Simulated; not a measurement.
## Atomic calculation, with input and output: Sr⁷⁺

- system: the strontium ion Sr⁷⁺ in the configuration [Ar] 3d10 4s1.5 4p1 4d0.5 (4p1/2: 1, 4d3/2: 0.5).
- method: Dirac Kohn-Sham, XLYP, spin-unpolarised, spherical densities, point nucleus (the in-house radial solver)

## Results in brief

- outcome: converged
- total energy: −3165.7372 hartree
- kinetic energy: 3261.6562 hartree
- electron–nucleus energy: −7514.6133 hartree
- Hartree energy: 1189.8701 hartree
- exchange–correlation energy: −102.650266 hartree
- radius at density 0.001 e/bohr³: 2.68 bohr
- SCF iterations: 14
- hardware: 1 thread of Intel Xeon @ 2.50GHz, 149 GiB of memory available, shared host

## The input
```
Z 38
configuration [Ar] 3d10 4s1.5 4p1 4d0.5
relativity Dirac
functional xlyp
spin unpolarised
j_filling energy
nucleus point
c 137.035999084
```

Energies in input and log are in hartree, lengths in bohr.

Launched within a batch (the task file carries these settings):
```bash
python <driver script> task.json out
```

## Log
```
1s1/2   1   2.0000        -589.83287698
2s1/2   1   2.0000         -83.35608184
2p1/2   1   2.0000         -76.24840761
2p3/2   1   4.0000         -73.72955675
3s1/2   1   2.0000         -16.22834454
3p1/2   1   2.0000         -13.64231823
3p3/2   1   4.0000         -13.25305857
3d3/2   1   4.0000          -8.70758387
3d5/2   1   6.0000          -8.63896836
4s1/2   1   1.5000          -4.93694340
4p1/2   1   1.0000          -4.18980584
4p3/2   1   0.0000          -4.12440244
4d3/2   1   0.5000          -2.95923999
4d5/2   1   0.0000          -2.94970290
Etot -3165.7372052164724
Ekin 3261.6562393434315
Encl -7514.613323020956
Eh 1189.8701445024872
Exc -102.65026604143493
err 4.460688819039894e-09
it 14
```

## Orbitals

```csv
orbital,occupation,energy (eV),⟨r⟩ (bohr),outer maximum (bohr)
1s,2,−16050.2,0.03915,0.0255
2s,2,−2268.2,0.1721,0.145
2p1/2,2,−2074.8,0.1474,0.114
2p3/2,4,−2006.3,0.1516,0.117
3s,2,−441.596,0.4904,0.435
3p1/2,2,−371.226,0.4891,0.424
3p3/2,4,−360.634,0.4994,0.433
3d3/2,4,−236.945,0.4899,0.373
3d5/2,6,−235.078,0.4934,0.376
4s,1.5,−134.341,1.220,1.12
4p1/2,1,−114.010,1.307,1.19
4p3/2,0,−112.231,1.327,1.21
4d3/2,0.5,−80.525,1.561,1.41
4d5/2,0,−80.266,1.567,1.41
```

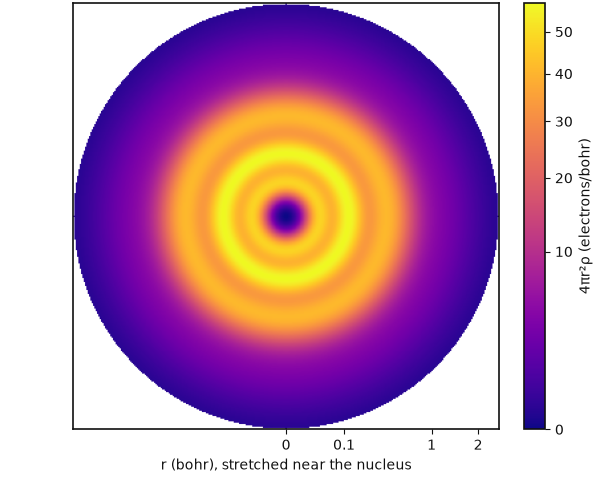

The radial density 4πr²ρ as a disc about the nucleus, with the radius drawn as r to the power 0.4. There are 3 maxima, at r = 0.0276, 0.122 and 0.396 bohr, parted by minima at 0.0566 and 0.255 bohr, inside which lie 2.1 and 11.1 electrons. The configuration has 4 principal shells, so not every shell has a maximum of its own.

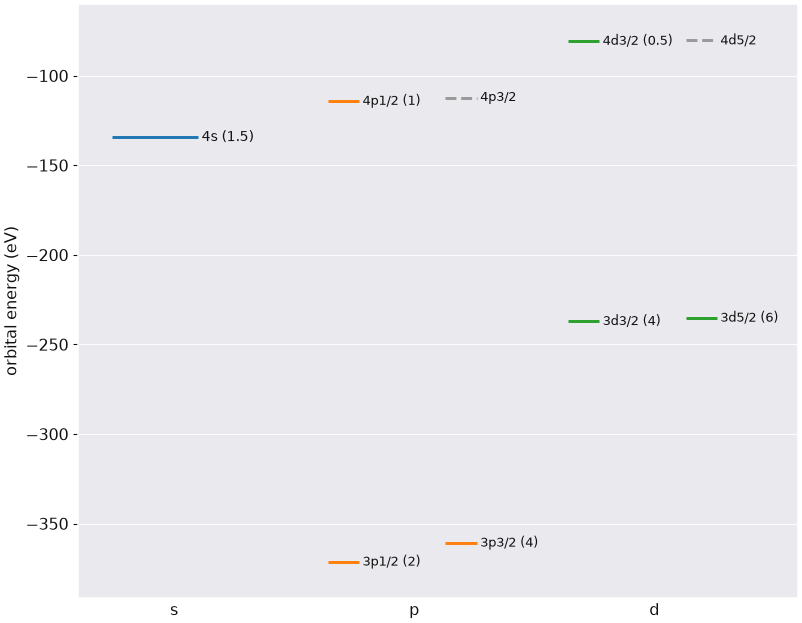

The outer levels are drawn (occupations in brackets, the lower j at the left of each column, empty levels dashed). The highest occupied level is 4d3/2 at −80.5 eV. The highest 5 occupied levels, from the top down, are 4d3/2 (−80.5 eV), 4p1/2 (−114.0 eV), 4s (−134.3 eV), 3d5/2 (−235.1 eV), 3d3/2 (−236.9 eV). The lowest empty level drawn is 4p3/2 at −112.2 eV, below the highest occupied one, so this filling isn't the aufbau one. Spin-orbit splittings: 4d 0.260 eV, 4p 1.78 eV, 3d 1.87 eV, 3p 10.6 eV. The order isn't aufbau: the empty 4p3/2 level lies under the highest occupied one.

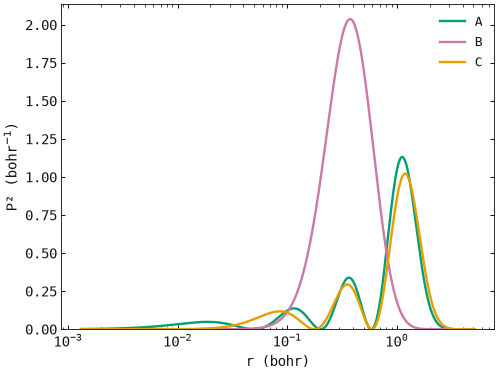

The radial probability densities P² (large components) of 4s, 3d5/2 and 4p1/2. A is 4s; B is 3d5/2; C is 4p1/2. 3d5/2: outer maximum at 0.376 bohr, ⟨r⟩ = 0.493 bohr, 0 nodes, eigenvalue −235.1 eV; 4s: outer maximum at 1.12 bohr, ⟨r⟩ = 1.22 bohr, 3 nodes, eigenvalue −134.3 eV; 4p1/2: outer maximum at 1.19 bohr, ⟨r⟩ = 1.31 bohr, 2 nodes, eigenvalue −114.0 eV.

Run time: the run behind this needed 0.17 s (wall time) on one thread of Intel Xeon Platinum 8259CL. The machine was shared with other jobs, which can slow a run.
